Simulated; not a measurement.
CH$_{3}$BOS: several calculations on one system

**1. Relaxation**

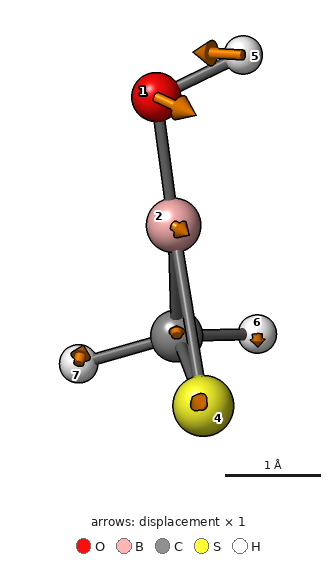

This is a relaxation of CH$_{3}$BOS. The starting structure is drawn; orange arrows show the displacements, at their true length. The two geometries are superimposed by the best rigid fit.

The picture is a ball-and-stick view, seen from a free direction.

The run was meant to prepare an end point of a later path (torsion) calculation, from a guessed geometry; whether the relaxed structure still is that end point isn't judged here.

The calculation used RKS revPBE/def2-SVP. Settings: no spin polarisation; force threshold 0.015 eV/Å; at most 40 steps.

Describe the change and its energy.

Answer. The energy falls by 35.2 kcal/mol in 9 geometry steps. Largest force component: 4.7 eV/Å at the start, 0.0049 eV/Å at the end. The atom that moves furthest after the best rigid fit is an H atom (0.63 Å). Largest moves by element: H 0.63 Å, O 0.56 Å, S 0.24 Å, B 0.24 Å, C 0.15 Å. Some distances before and after: C–S 1.682 → 1.926 Å, B–S 1.986 → 1.777 Å, C–H 1.160 → 1.106 Å, H–O 1.019 → 0.975 Å. Among the angles between lasting bonds that change: B–C–S 76.1° → 60.4°, C–B–S 55.3° → 70.4°, O–B–S 153.1° → 140.6°. Among other motions, torsion angles change about B–O by about 90°. The run took of the order of 21 core-seconds on a shared host.

**2. Relaxation**

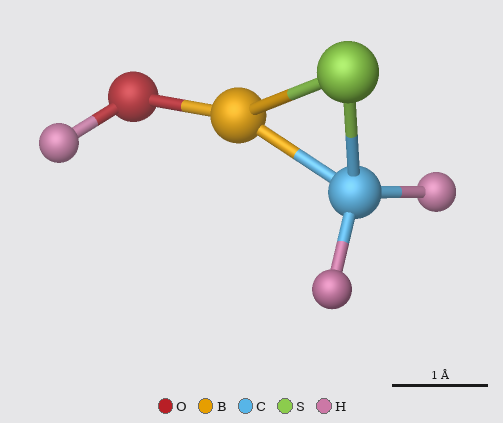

This is the input geometry for a relaxation of CH3BOS. Style: ball-and-stick. Shown at a tilt.

The run was meant to prepare an end point of a later path (torsion) calculation, from a guessed geometry; whether the relaxed structure still is that end point isn't judged here.

Level of theory: RKS revPBE/def2-SVP.

The input:
```yaml
crystal:
  periodic: [false, false, false]
  atoms:
    - { symbol: O, position_ang: [-1.004, 1.0771, -1.1796] }
    - { symbol: B, position_ang: [-0.3188, 0.0779, -0.484] }
    - { symbol: C, position_ang: [-0.05339, -1.39789, -0.1561] }
    - { symbol: S, position_ang: [0.96716, -0.56254, 0.88794] }
    - { symbol: H, position_ang: [-1.8293, 1.3053, -0.6279] }
    - { symbol: H, position_ang: [0.428, -1.98707, -0.97358] }
    - { symbol: H, position_ang: [-0.91121, -1.9339, 0.41233] }
basis:
  gaussian: { orbitals: def2-SVP }
hamiltonian:
  xc: revpbe
relax:
  f_tol: 0.015
  max_steps: 40
output:
  orbitals: {}
```

Launched with:
```bash
dft run input.yaml --threads 1 --pin off --max-ram 2048MiB --backend cpu --events-out ev --progress --plain --runs-dir out
```

Question: Where does the relaxation end?

Answer: Over 7 geometry steps the energy falls by 151.7 kJ/mol. The largest force component goes from 4.2 to 0.0078 eV/Å. The atom that moves furthest after the best rigid fit is H5 (0.75 Å). Largest moves by element: H 0.75 Å, O 0.47 Å, S 0.42 Å, B 0.27 Å, C 0.17 Å. Among the contacts that change: C3–S4 1.682 → 1.932 Å, B2–S4 1.986 → 1.786 Å, C3–H7 1.160 → 1.106 Å, O1–H5 1.019 → 0.975 Å. Bond angles that change, for instance: B2–C3–S4 76.1° → 60.7°, C3–B2–S4 55.3° → 70.6°, O1–B2–S4 153.1° → 145.2°. Among other motions, torsion angles change about O1–B2 by about 90°. The run took of the order of 17 core-seconds on a shared host.

The structure at the end:

```xyz
7

O    -1.3648    0.8273   -1.0075
B    -0.5371   -0.0376   -0.3719
C    -0.1418   -1.5181   -0.2408
S     0.7680   -0.1975    0.8369
H    -1.2297    1.7506   -0.7236
H     0.5221   -2.0150   -0.9724
H    -0.7382   -2.2309    0.3582
```

The end point in the same view:

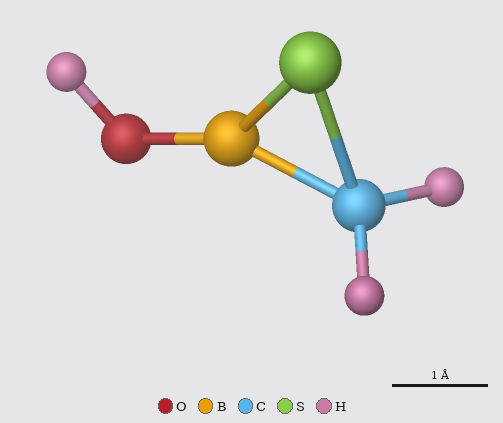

**3. Path**

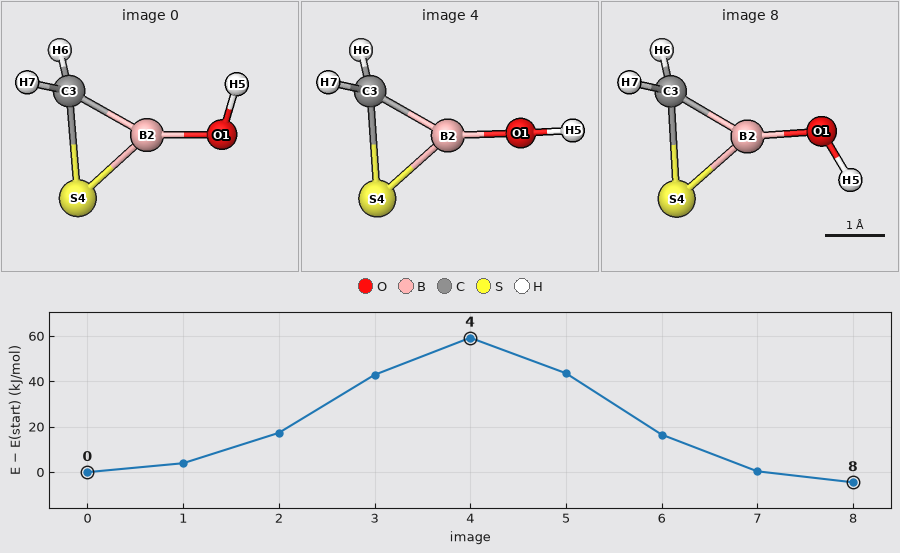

A search for the minimum-energy path of CH3BOS by the nudged elastic band. Images are numbered from 0 (start) to 8 (end). The picture is a ball-and-stick view, seen at a tilt.

Method: RKS revPBE/def2-SVP. Settings: 7 movable images; climbing image; force threshold 0.03 eV/Å; iteration limit 60; starting path by image-dependent pair potential.

Q: Describe the mechanism and the energy profile.

A: The energy climbs by 59.2 kJ/mol to image 4 and then falls by 63.7 kJ/mol, so the end point sits at −4.5 kJ/mol. The motion is an in-plane inversion: the angle B2–O1–H5 opens from 112° to 179° on the way and closes on the other side (113° at the end). No bond forms or breaks between the ends. Among the angles between lasting bonds that change up to the highest image: B2–O1–H5 112.0° → 178.7°, O1–B2–S4 140.6° → 142.7°. The band converged in 6 iterations. The largest component of the band force went from 1.6 to 0.017 eV/Å. The climbing image converged on the top of the path. Its vibrational analysis gives 2 imaginary modes over 30i cm⁻¹, so it isn't confirmed as a transition state.

The run took of the order of 70 core-seconds on a shared host.
